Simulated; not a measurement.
```tsv
atom	x (Å)	y (Å)	z (Å)
C	-0.8864	1.1303	-1.1419
C	1.0963	-0.0644	-2.5878
B	-0.2722	-0.0748	-1.9580
Cl	3.0838	-1.9390	0.7598
Mg	1.9494	-0.9926	-0.8756
H	-1.2507	0.8302	-0.1445
H	-1.7902	1.4719	-1.6793
H	-0.2214	2.0016	-1.0310
H	-0.9177	-1.1148	-2.0053
H	1.3518	-0.8169	-3.3524
H	1.6456	0.8825	-2.7174
```

Geometry: PBE0-D3(BJ)/def2-SVP.

Level of theory: isolated molecule in a Gaussian basis; Kohn-Sham density functional theory, functional PBE0.

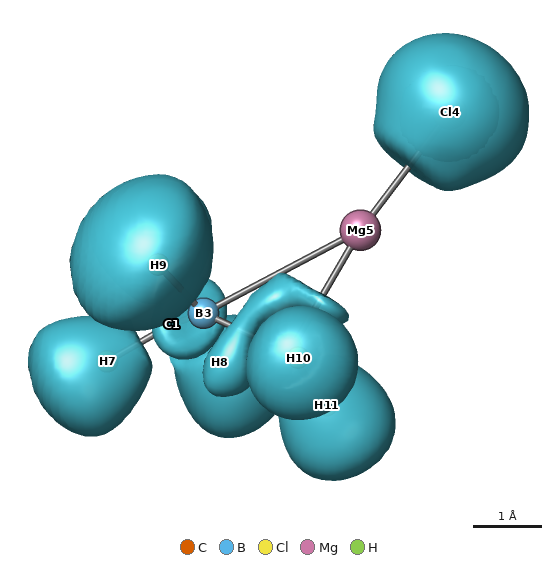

C2H6BClMg. Isosurface of the ELF at 0.8 (cyan), seen at an oblique angle. Core shells and regions of very low density are left out.

Where are the electrons localised?

Answer. The surface consists of two regions between bonded B–C atoms (shared pairs), six regions around hydrogen nuclei and one region wrapped around Cl (its valence shell). Along the contacts the grid gives the following. C–B (1.51 Å): the ELF peaks at about 0.95 between the atoms: a covalent bond. C–Mg (2.13 Å): the ELF peaks at about 0.85 in the valence shell of C, 0.9 Å from its nucleus, and is about 0.70 at the midpoint.

Cost: the run behind this (11 atoms in its input) took 10 s of wall time on 2 threads of Arm Neoverse V1. Launch command: `dft run input.yaml --threads 2 --pin off --max-ram 4350MiB --events-out events.jsonl --progress --plain --runs-dir runs`. The host was shared, and the program was a development build.
